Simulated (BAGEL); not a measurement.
# SiH2SF (SMILES F[SiH2][S]) at ROHF/6-31G(d) (density fitting with qzvpp-jkfit, spherical functions)

What is the energy change on altering one bond length of SiH2SF at ROHF/6-31G* (density fitting with qzvpp-jkfit, spherical functions)? 

The results are computed with BAGEL 1.2.2.

## (1) The system as given

The species is SiH2SF (5 atoms), meant as a doublet with charge 0. SMILES: `F[SiH2][S]`. The coordinates come from a PBE0-D4/def2-TZVP relaxation.

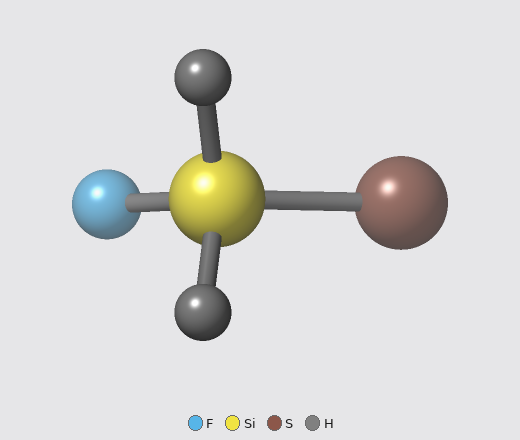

The structure, seen from a chosen angle (fluorine blue, silicon yellow, sulfur brown, hydrogen grey).

## (2) A single-point energy at ROHF/6-31G(d) (density fitting with qzvpp-jkfit, spherical functions)

calc.json

```json
{ "bagel": [

{
  "title": "molecule",
  "basis": "6-31gs.json",
  "df_basis": "qzvpp-jkfit",
  "angstrom": "true",
  "geometry": [
    { "atom": "F", "xyz": [      -0.324300,      -0.023300,       1.585400 ] },
    { "atom": "Si", "xyz": [       0.086000,      -0.081000,       0.044500 ] },
    { "atom": "S", "xyz": [      -1.148000,       1.061300,      -1.211000 ] },
    { "atom": "H", "xyz": [      -0.023500,      -1.493100,      -0.391000 ] },
    { "atom": "H", "xyz": [       1.459700,       0.462600,      -0.069300 ] }
  ]
},

{
  "title": "rohf",
  "nopen": 1
},

{
  "title": "print",
  "file": "orbitals.molden",
  "orbitals": "true"
}

]}
```

The basis set 6-31G* is read from a file made from the Basis Set Exchange's data (not shown).

Command:

```console
BAGEL_NUM_THREADS=1 BAGEL calc.json > calc.out
```

The program printed:

```text
* using 1 threads per process

  ===============================================================
  ===============================================================

  *** Geometry ***

  { "atom" : "F", "xyz" : [     -0.612838,     -0.044031,      2.995972 ] },
  { "atom" : "Si", "xyz" : [      0.162516,     -0.153068,      0.084093 ] },
  { "atom" : "S", "xyz" : [     -2.169406,      2.005566,     -2.288458 ] },
  { "atom" : "H", "xyz" : [     -0.044409,     -2.821550,     -0.738883 ] },
  { "atom" : "H", "xyz" : [      2.758433,      0.874187,     -0.130958 ] },

  Number of auxiliary basis functions:      369

  Since a DF basis is specified, we compute 2- and 3-index integrals:
    o Being stored without compression. Storage requirement is 0.009 GB

  Number of basis functions:       54
  Number of electrons      :       41

    * METHOD: MOLECULE                             0.11

  *** Open-shell HF ***

  === Nuclear Repulsion ===
   142.6437017366

      * DIIS with orbital gradients will be used.

  === ROHF iteration (6-31gs.json) ===
      0       -786.93417177          0.04537684           0.05
      1       -787.03747483          0.02869920           0.05
      2       -787.07096685          0.01742689           0.05
      3       -787.08831366          0.00152134           0.05
      4       -787.08885371          0.00032728           0.05
      5       -787.08890988          0.00006741           0.05
      6       -787.08891627          0.00001005           0.05
      7       -787.08891718          0.00000230           0.05
      8       -787.08891729          0.00000068           0.05
      9       -787.08891730          0.00000017           0.05
     10       -787.08891730          0.00000007           0.05
     11       -787.08891730          0.00000003           0.05
     12       -787.08891730          0.00000001           0.05
     13       -787.08891730          0.00000001           0.05
     14       -787.08891730          0.00000001           0.05
    * SCF iteration converged.

    * S^2 (ROHF) is 0.7500

    * Permanent dipole moment:
           (   -0.415593,     0.273477,     0.252839) a.u.

    * METHOD: ROHF                                 0.90

    * METHOD: PRINT                                0.01

  ===============================================================
```

Run time: 1.2 s. Hardware: 1 thread of Arm Neoverse V2, shared host.

## (3) The distorted shape at the same level

input.json

```json
{ "bagel": [

{
  "title": "molecule",
  "basis": "6-31gs.json",
  "df_basis": "qzvpp-jkfit",
  "angstrom": "true",
  "geometry": [
    { "atom": "F", "xyz": [   -0.530372,   -0.104847,    1.602471 ] },
    { "atom": "Si", "xyz": [   -0.120072,   -0.162547,    0.061571 ] },
    { "atom": "S", "xyz": [   -1.354072,    0.979753,   -1.193929 ] },
    { "atom": "H", "xyz": [   -0.229572,   -1.574647,   -0.373929 ] },
    { "atom": "H", "xyz": [    1.459700,    0.462600,   -0.069300 ] }
  ]
},
{ "title": "rohf", "nopen": 1 },
{ "title": "print", "file": "orbitals.molden", "orbitals": "true" }

]}
```

The basis set 6-31G* is read from a file made from the Basis Set Exchange's data (not shown).

Command:

```console
BAGEL_NUM_THREADS=1 BAGEL input.json > input.out
```

The program printed:

```text
* using 1 threads per process

  ===============================================================
  ===============================================================

  *** Geometry ***

  { "atom" : "F", "xyz" : [     -1.002258,     -0.198132,      3.028231 ] },
  { "atom" : "Si", "xyz" : [     -0.226903,     -0.307169,      0.116352 ] },
  { "atom" : "S", "xyz" : [     -2.558825,      1.851465,     -2.256199 ] },
  { "atom" : "H", "xyz" : [     -0.433828,     -2.975652,     -0.706623 ] },
  { "atom" : "H", "xyz" : [      2.758433,      0.874187,     -0.130958 ] },

  Number of auxiliary basis functions:      369

  Since a DF basis is specified, we compute 2- and 3-index integrals:
    o Being stored without compression. Storage requirement is 0.009 GB

  Number of basis functions:       54
  Number of electrons      :       41

    * METHOD: MOLECULE                             0.11

  *** Open-shell HF ***

  === Nuclear Repulsion ===
   141.6909273443

      * DIIS with orbital gradients will be used.

  === ROHF iteration (6-31gs.json) ===
      0       -786.90943379          0.04553459           0.05
      1       -787.01660261          0.02916037           0.05
      2       -787.05337825          0.01776823           0.05
      3       -787.07181826          0.00179863           0.05
      4       -787.07271993          0.00045055           0.05
      5       -787.07282796          0.00013005           0.05
      6       -787.07284605          0.00007179           0.05
      7       -787.07285078          0.00005092           0.05
      8       -787.07285461          0.00002149           0.05
      9       -787.07285549          0.00001637           0.05
     10       -787.07285567          0.00001486           0.05
     11       -787.07285600          0.00001396           0.05
     12       -787.07285629          0.00001341           0.05
     13       -787.07285723          0.00001184           0.05
     14       -787.07285897          0.00000749           0.05
     15       -787.07286005          0.00000459           0.05
     16       -787.07286036          0.00000321           0.05
     17       -787.07286042          0.00000171           0.05
     18       -787.07286044          0.00000064           0.05
     19       -787.07286048          0.00000050           0.05
     20       -787.07286048          0.00000033           0.05
     21       -787.07286049          0.00000019           0.05
     22       -787.07286048          0.00000008           0.05
     23       -787.07286048          0.00000003           0.05
     24       -787.07286048          0.00000001           0.05
     25       -787.07286048          0.00000001           0.05
    * SCF iteration converged.

    * S^2 (ROHF) is 0.7500

    * Permanent dipole moment:
           (   -0.258655,     0.318764,     0.259871) a.u.

    * METHOD: ROHF                                 1.49

    * METHOD: PRINT                                0.01

  ===============================================================
```

Wall time 1.8 s (1 thread of Arm Neoverse V2, shared host).

## (4) Results

At ROHF/6-31G* (density fitting with qzvpp-jkfit, spherical functions):

| quantity | value |
| --- | --- |
| first shape: total energy | -787.08892 Eh |
| first shape: dipole moment | 1.42 D |
| first shape: ⟨S²⟩ | 0.750 |
| distorted shape: total energy | -787.07286 Eh |
| distorted shape: dipole moment | 1.23 D |
| distorted shape: ⟨S²⟩ | 0.750 |
| energy change with the Si2–H5 bond stretched from 1.482 to 1.704 Å | 0.437 eV |

**Reading.** With the Si2–H5 bond stretched from 1.482 to 1.704 Å the energy rises by 0.44 eV (42.2 kJ/mol). The first shape isn't relaxed at this level, so the change isn't measured from a minimum.
